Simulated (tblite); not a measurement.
**Run report: C₄H₉ClO₂SSi, geometry relaxation (part 1 of 4)**

System: C₄H₉ClO₂SSi.
Method: GFN2-xTB geometry optimisation, gas phase (tblite 0.8.0).

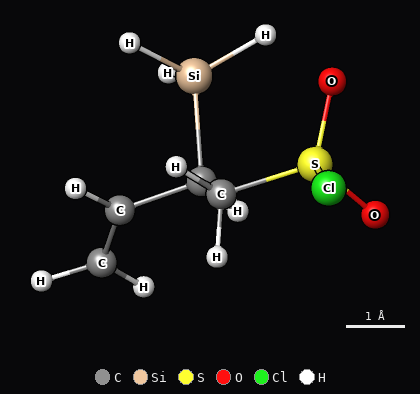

The structure as given in the input (ball-and-stick view, seen at a tilt). Bond lengths as drawn: Cl–S 2.10 Å, C–C 1.32 to 1.51 Å, C–H 1.09 to 1.11 Å, C–S 1.76 Å, C–Si 1.89 Å, H–Si 1.44 to 1.49 Å and O–S 1.48 to 1.52 Å.

## Summary

- outcome: converged
- total energy: −837.8489 eV
- hardware: 1 CPU thread, shared host
- wall time: 1.3 s
- peak memory: 0.18 GiB

## The input
```
{"job": {"kind": "relax", "xc": "GFN2-xTB", "basis": "xTB"}, "charge": 0, "multiplicity": 1}
C     -2.345500    -1.372100     0.436700
C     -1.471900    -0.415300     0.665600
C     -0.287000    -0.200600    -0.249600
Si    -0.591300     1.523100    -0.961500
C      0.908100    -0.257800     0.639800
S      2.433300    -0.025100    -0.204000
O      2.723500    -1.186000    -1.141400
O      2.602600     1.276400    -0.894800
Cl     3.941600    -0.155200     1.246000
H     -2.286100    -2.034900    -0.432800
H     -3.171700    -1.472900     1.145900
H     -1.579400     0.210200     1.551400
H     -0.321500    -0.939700    -1.047000
H     -1.847400     1.451300    -1.712800
H     -0.875800     2.432400     0.184500
H      0.490600     1.990700    -1.792800
H      0.760000     0.457000     1.470900
H      0.908800    -1.275000     1.084300
```

The first line tells a small driver script what to run in tblite; the rest is the geometry in Å.

Command:
```bash
OMP_NUM_THREADS=1 python <driver script> task.json out
```

## The program's output
```
step      E/eV     max force
  0    -837.04099    5.391
  1    -837.46567    1.304
  2    -837.51658    0.529
  3    -837.57524    0.752
  4    -837.61789    0.769
  5    -837.64740    0.415
  6    -837.66792    0.287
  7    -837.67770    0.306
  8    -837.68667    0.290
  9    -837.69455    0.190
 10    -837.70165    0.198
 11    -837.70615    0.175
 12    -837.71007    0.159
 13    -837.71394    0.138
 14    -837.71680    0.127
 15    -837.71905    0.098
 16    -837.72123    0.121
 17    -837.72342    0.114
 18    -837.72532    0.109
 19    -837.72716    0.109
 20    -837.72964    0.127
 21    -837.73341    0.174
 22    -837.73885    0.204
 23    -837.74574    0.217
 24    -837.75310    0.207
 25    -837.76027    0.220
 26    -837.76718    0.202
 27    -837.77262    0.156
 28    -837.77637    0.135
 29    -837.77980    0.159
 30    -837.78354    0.156
 31    -837.78752    0.158
 32    -837.79145    0.133
 33    -837.79509    0.164
 34    -837.79842    0.205
 35    -837.80134    0.141
 36    -837.80347    0.121
 37    -837.80477    0.151
 38    -837.80621    0.116
 39    -837.80777    0.092
 40    -837.80933    0.094
 41    -837.81113    0.093
 42    -837.81281    0.098
 43    -837.81433    0.092
 44    -837.81580    0.099
 45    -837.81743    0.116
 46    -837.81928    0.121
 47    -837.82113    0.104
 48    -837.82276    0.097
 49    -837.82410    0.081
 50    -837.82524    0.077
 51    -837.82628    0.064
 52    -837.82713    0.063
 53    -837.82779    0.061
 54    -837.82838    0.086
 55    -837.82909    0.073
 56    -837.83053    0.090
 57    -837.83143    0.086
 58    -837.83226    0.061
 59    -837.83300    0.074
 60    -837.83396    0.094
 61    -837.83522    0.092
 62    -837.83666    0.074
 63    -837.83790    0.075
 64    -837.83879    0.065
 65    -837.83947    0.053
 66    -837.84012    0.054
 67    -837.84069    0.052
 68    -837.84113    0.044
 69    -837.84147    0.042
 70    -837.84180    0.039
 71    -837.84215    0.048
 72    -837.84248    0.050
 73    -837.84273    0.046
 74    -837.84294    0.040
 75    -837.84317    0.033
 76    -837.84343    0.051
 77    -837.84371    0.060
 78    -837.84400    0.053
 79    -837.84430    0.048
 80    -837.84461    0.043
 81    -837.84485    0.036
 82    -837.84503    0.035
 83    -837.84520    0.032
 84    -837.84542    0.034
 85    -837.84565    0.032
 86    -837.84581    0.023
 87    -837.84589    0.020
 88    -837.84596    0.021
 89    -837.84604    0.021
 90    -837.84613    0.022
 91    -837.84620    0.018
 92    -837.84626    0.021
 93    -837.84633    0.025
 94    -837.84642    0.023
 95    -837.84650    0.017
 96    -837.84655    0.017
 97    -837.84658    0.019
 98    -837.84663    0.018
 99    -837.84668    0.016
100    -837.84675    0.017
101    -837.84681    0.017
102    -837.84686    0.017
103    -837.84690    0.017
104    -837.84696    0.017
105    -837.84703    0.019
106    -837.84714    0.022
107    -837.84725    0.022
108    -837.84734    0.019
109    -837.84739    0.017
110    -837.84742    0.016
111    -837.84747    0.016
112    -837.84755    0.020
113    -837.84765    0.022
114    -837.84773    0.023
115    -837.84782    0.019
116    -837.84791    0.021
117    -837.84800    0.027
118    -837.84809    0.022
119    -837.84818    0.027
120    -837.84831    0.028
121    -837.84849    0.035
122    -837.84869    0.048
123    -837.84880    0.018
124    -837.84885    0.016
125    -837.84886    0.009
```

## Trajectory as extended XYZ (Å, eV, eV/Å), 45 of the 126 frames kept, from step=0 to step=125
```
18
Properties=species:S:1:pos:R:3:forces:R:3 step=0 energy=-837.04099
C    -2.3455   -1.3721    0.4367   -0.7500  -0.2870   0.2540
C    -1.4719   -0.4153    0.6656    0.3120  -0.3600  -0.2970
C    -0.2870   -0.2006   -0.2496   -0.8760   0.6730   0.1770
Si   -0.5913    1.5231   -0.9615   -0.1870   0.9540  -0.1780
C     0.9081   -0.2578    0.6398   -0.7830  -0.8260   1.4970
S     2.4333   -0.0251   -0.2040    2.6530  -0.8100  -4.6230
O     2.7235   -1.1860   -1.1414   -1.1210   2.7170   2.7880
O     2.6026    1.2764   -0.8948   -0.6500  -2.0620   1.8730
Cl    3.9416   -0.1552    1.2460   -0.6930   0.1260  -0.3010
H    -2.2861   -2.0349   -0.4328   -0.1290   0.3330   0.5930
H    -3.1717   -1.4729    1.1459    0.1920  -0.2750  -0.5820
H    -1.5794    0.2102    1.5514    0.2060  -0.0780  -0.3430
H    -0.3215   -0.9397   -1.0470    0.3590  -0.1650   0.1690
H    -1.8474    1.4513   -1.7128    0.0040  -0.0850  -0.0230
H    -0.8758    2.4324    0.1845    0.1920  -0.2370  -0.2180
H     0.4906    1.9907   -1.7928    0.0600   0.0660  -0.1060
H     0.7600    0.4570    1.4709    0.5630  -0.1140  -0.5050
H     0.9088   -1.2750    1.0843    0.6480   0.4310  -0.1730
18
Properties=species:S:1:pos:R:3:forces:R:3 step=3 energy=-837.57524
C    -2.3652   -1.3764    0.4437   -0.1200   0.0070   0.0930
C    -1.4747   -0.4346    0.6593    0.0330   0.0130  -0.0470
C    -0.3113   -0.1764   -0.2415    0.1100   0.0280  -0.0080
Si   -0.6004    1.5660   -0.9703    0.0610   0.0260  -0.1870
C     0.9019   -0.2761    0.6576   -0.0480   0.0430   0.0060
S     2.4675   -0.0409   -0.2477   -0.0930   0.0410  -0.6370
O     2.7009   -1.1685   -1.1048   -0.1910   0.2770   0.3820
O     2.5857    1.2602   -0.8527   -0.1720  -0.4860   0.5470
Cl    3.9072   -0.1488    1.2270   -0.2720   0.0480  -0.0730
H    -2.2956   -2.0237   -0.4072   -0.1190  -0.1670  -0.0780
H    -3.1779   -1.4919    1.1271   -0.3350  -0.2460   0.0270
H    -1.5671    0.2032    1.5291    0.0770   0.0180  -0.0450
H    -0.3012   -0.9399   -1.0309    0.2030   0.1580   0.1930
H    -1.8496    1.4476   -1.7168   -0.0820  -0.0070  -0.0940
H    -0.8656    2.4257    0.1771    0.0690   0.1580   0.1310
H     0.4964    1.9964   -1.8015    0.0550   0.0980  -0.1210
H     0.7948    0.4588    1.4551    0.4600   0.0360  -0.1000
H     0.9452   -1.2745    1.0856    0.3640  -0.0440   0.0120
18
Properties=species:S:1:pos:R:3:forces:R:3 step=6 energy=-837.66792
C    -2.3874   -1.3804    0.4526   -0.0360  -0.1080  -0.0690
C    -1.4817   -0.4459    0.6529   -0.0950   0.0930   0.0430
C    -0.3109   -0.1589   -0.2331    0.0750  -0.1100   0.0950
Si   -0.6009    1.5930   -0.9906    0.0960  -0.2400   0.1240
C     0.9075   -0.2808    0.6568    0.0360   0.0390   0.1280
S     2.4407   -0.0545   -0.2541   -0.1220   0.1300   0.0500
O     2.6789   -1.1816   -1.0896   -0.0390  -0.0930  -0.2240
O     2.5620    1.2580   -0.8012   -0.1130   0.0160  -0.0900
Cl    3.8557   -0.1402    1.2087   -0.0340  -0.0520   0.1670
H    -2.3170   -2.0344   -0.3973   -0.0880  -0.1040  -0.0780
H    -3.2191   -1.5313    1.1185    0.0100   0.0020  -0.0170
H    -1.5509    0.2018    1.5119   -0.0610   0.0680   0.1610
H    -0.2641   -0.9248   -1.0045    0.0820  -0.0160  -0.1850
H    -1.8588    1.4453   -1.7305    0.0480   0.0380  -0.0240
H    -0.8494    2.4390    0.1837    0.0730   0.0840  -0.0650
H     0.5068    2.0128   -1.8229   -0.0570   0.0660  -0.0640
H     0.8713    0.4681    1.4389    0.2220   0.0820   0.0950
H     1.0085   -1.2789    1.0880    0.0030   0.1050  -0.0470
18
Properties=species:S:1:pos:R:3:forces:R:3 step=9 energy=-837.69455
C    -2.3946   -1.3894    0.4486    0.0310   0.0530  -0.0080
C    -1.4950   -0.4428    0.6552   -0.0170  -0.1600   0.0160
C    -0.3041   -0.1684   -0.2208   -0.1320  -0.0010   0.0440
Si   -0.5893    1.5746   -0.9849   -0.0020   0.1150   0.0160
C     0.9124   -0.2751    0.6698    0.0170   0.0250   0.0010
S     2.4239   -0.0560   -0.2604    0.1520  -0.0420   0.0060
O     2.6643   -1.1824   -1.1026   -0.0770   0.1120  -0.0660
O     2.5412    1.2592   -0.7975   -0.0630   0.0490  -0.1380
Cl    3.8351   -0.1444    1.2226   -0.0880  -0.0540   0.0200
H    -2.3334   -2.0499   -0.4042   -0.0150   0.0660   0.0750
H    -3.2307   -1.5426    1.1143    0.0870   0.0390  -0.0820
H    -1.5551    0.2070    1.5238   -0.0960  -0.1290  -0.0950
H    -0.2433   -0.9196   -1.0141    0.0450   0.0170   0.0870
H    -1.8530    1.4490   -1.7358    0.1650   0.0000   0.0730
H    -0.8351    2.4529    0.1773    0.0970  -0.0490  -0.1560
H     0.5006    2.0246   -1.8356   -0.1260  -0.0190   0.0160
H     0.9199    0.4808    1.4466    0.0470   0.0320   0.0630
H     1.0274   -1.2710    1.0862   -0.0240  -0.0540   0.1280
18
Properties=species:S:1:pos:R:3:forces:R:3 step=11 energy=-837.70615
C    -2.3977   -1.3927    0.4451   -0.0100   0.0080  -0.0040
C    -1.5002   -0.4496    0.6579    0.1240  -0.0690  -0.0200
C    -0.3085   -0.1727   -0.2118    0.0900   0.0900   0.0060
Si   -0.5836    1.5718   -0.9803    0.0160   0.0080  -0.0430
C     0.9157   -0.2715    0.6771    0.0050  -0.0140   0.0020
S     2.4251   -0.0547   -0.2628   -0.0700  -0.0240  -0.0960
O     2.6531   -1.1770   -1.1153   -0.0200   0.1290   0.0120
O     2.5273    1.2611   -0.8054    0.0160  -0.0090  -0.0490
Cl    3.8206   -0.1504    1.2313   -0.0310  -0.0390  -0.0230
H    -2.3417   -2.0529   -0.4030    0.0300  -0.0030  -0.0450
H    -3.2300   -1.5445    1.1073   -0.0700   0.0150   0.0370
H    -1.5642    0.2008    1.5239   -0.0930  -0.1070  -0.0470
H    -0.2310   -0.9166   -1.0135   -0.0010   0.0280   0.1730
H    -1.8393    1.4508   -1.7334    0.0520  -0.0210   0.0290
H    -0.8219    2.4566    0.1640    0.0620   0.0490   0.0120
H     0.4893    2.0288   -1.8408   -0.0300  -0.0130  -0.0310
H     0.9448    0.4885    1.4543   -0.0380  -0.0510  -0.0300
H     1.0333   -1.2696    1.0937   -0.0320   0.0220   0.1180
18
Properties=species:S:1:pos:R:3:forces:R:3 step=14 energy=-837.71680
C    -2.4019   -1.3967    0.4401    0.0150  -0.0430  -0.0310
C    -1.4943   -0.4645    0.6585   -0.0620   0.0230   0.0040
C    -0.3017   -0.1671   -0.1996    0.0330  -0.0240   0.0460
Si   -0.5746    1.5704   -0.9786    0.0390   0.0060   0.0300
C     0.9209   -0.2698    0.6860    0.0160  -0.0020   0.0420
S     2.4158   -0.0505   -0.2716   -0.0440   0.0390   0.0050
O     2.6404   -1.1633   -1.1320    0.0120  -0.0580  -0.0540
O     2.5152    1.2633   -0.8181    0.0240   0.0390   0.0310
Cl    3.8011   -0.1612    1.2351    0.0030  -0.0100  -0.0880
H    -2.3471   -2.0568   -0.4077    0.0160  -0.0290  -0.0590
H    -3.2371   -1.5444    1.1034    0.0030   0.0270  -0.0170
H    -1.5842    0.1822    1.5204   -0.0140  -0.0070   0.0760
H    -0.2175   -0.9120   -0.9935    0.0160  -0.0510   0.0060
H    -1.8226    1.4490   -1.7293   -0.0920  -0.0460  -0.0260
H    -0.7999    2.4681    0.1536    0.0420   0.0730   0.0760
H     0.4773    2.0325   -1.8529    0.0840   0.0030  -0.0950
H     0.9656    0.4912    1.4589   -0.0680   0.0190   0.0100
H     1.0359   -1.2642    1.1158   -0.0220   0.0420   0.0440
18
Properties=species:S:1:pos:R:3:forces:R:3 step=17 energy=-837.72342
C    -2.4021   -1.4041    0.4327    0.0120   0.0090  -0.0200
C    -1.4968   -0.4703    0.6596   -0.0420   0.0260   0.0170
C    -0.2955   -0.1666   -0.1879   -0.1080  -0.0290  -0.0240
Si   -0.5648    1.5724   -0.9760   -0.0150   0.0450  -0.0280
C     0.9247   -0.2680    0.6962   -0.0430   0.0430   0.0090
S     2.4069   -0.0468   -0.2802    0.0590  -0.0400   0.0090
O     2.6332   -1.1571   -1.1461   -0.0530   0.0210   0.0100
O     2.5119    1.2693   -0.8213   -0.0210   0.0000   0.0590
Cl    3.7916   -0.1695    1.2230    0.0490  -0.0020  -0.0760
H    -2.3467   -2.0623   -0.4188    0.0030   0.0100   0.0120
H    -3.2402   -1.5400    1.0976    0.0360  -0.0230  -0.0850
H    -1.5991    0.1680    1.5280    0.0200  -0.0060   0.0280
H    -0.2082   -0.9160   -0.9778    0.0150  -0.0220  -0.0200
H    -1.8224    1.4408   -1.7273    0.0470  -0.0210   0.0740
H    -0.7796    2.4841    0.1571    0.0590  -0.0290  -0.0390
H     0.4799    2.0329   -1.8720   -0.0250  -0.0510   0.0090
H     0.9651    0.4961    1.4639   -0.0200   0.0790   0.0440
H     1.0333   -1.2564    1.1377    0.0270  -0.0110   0.0190
18
Properties=species:S:1:pos:R:3:forces:R:3 step=20 energy=-837.72964
C    -2.4008   -1.4098    0.4221   -0.0220   0.0400  -0.0030
C    -1.5051   -0.4713    0.6624    0.0690  -0.0090  -0.0240
C    -0.3014   -0.1685   -0.1797    0.0950   0.0620  -0.0130
Si   -0.5564    1.5776   -0.9763    0.0220  -0.1040   0.0120
C     0.9215   -0.2602    0.7085   -0.0230   0.0170   0.0040
S     2.4018   -0.0463   -0.2838   -0.1040   0.0150   0.0490
O     2.6177   -1.1511   -1.1595   -0.0760   0.0330   0.0250
O     2.5059    1.2750   -0.8135   -0.0230  -0.0190   0.0330
Cl    3.7932   -0.1779    1.1991    0.1250  -0.0220   0.0040
H    -2.3450   -2.0665   -0.4292    0.0340   0.0220  -0.0190
H    -3.2406   -1.5412    1.0795   -0.0860  -0.0820  -0.0030
H    -1.6096    0.1544    1.5406    0.0140   0.0000  -0.0340
H    -0.1980   -0.9232   -0.9661   -0.0430   0.0480   0.0260
H    -1.8178    1.4296   -1.7143    0.0060   0.0140   0.0530
H    -0.7502    2.4956    0.1553    0.0500  -0.0340  -0.0480
H     0.4801    2.0248   -1.8899   -0.0390  -0.0550   0.0250
H     0.9608    0.5122    1.4731   -0.0030  -0.0040  -0.0590
H     1.0350   -1.2470    1.1601    0.0040   0.0770  -0.0280
18
Properties=species:S:1:pos:R:3:forces:R:3 step=23 energy=-837.74574
C    -2.4034   -1.4159    0.3910   -0.0570  -0.0170   0.0160
C    -1.5155   -0.4784    0.6661    0.0080  -0.0870  -0.0020
C    -0.3021   -0.1638   -0.1575    0.1320  -0.0630   0.1290
Si   -0.5271    1.5690   -0.9743    0.0510  -0.1130   0.0590
C     0.9089   -0.2319    0.7448    0.1590  -0.0400   0.0180
S     2.3693   -0.0417   -0.2808    0.0280   0.1160   0.0490
O     2.5483   -1.1244   -1.1910   -0.1410  -0.0190   0.0650
O     2.4785    1.2888   -0.7829   -0.0450   0.0890  -0.0270
Cl    3.8275   -0.2088    1.1319    0.0660  -0.0600   0.0350
H    -2.3326   -2.0703   -0.4616    0.0720   0.0950  -0.0590
H    -3.2602   -1.5665    1.0226   -0.0560  -0.0440   0.0460
H    -1.6349    0.1158    1.5655    0.0280   0.0490  -0.1220
H    -0.1772   -0.9306   -0.9285   -0.0490   0.0700  -0.0160
H    -1.8014    1.4019   -1.6622   -0.2030   0.0520  -0.0570
H    -0.6506    2.5180    0.1343    0.0130   0.0060   0.0300
H     0.4685    1.9869   -1.9351    0.0700  -0.0310  -0.0790
H     0.9527    0.5623    1.4875    0.0020  -0.0280  -0.0890
H     1.0425   -1.2044    1.2184   -0.0750   0.0280   0.0040
```

Hardware: one thread of Arm Neoverse V1. The machine was shared with other jobs.
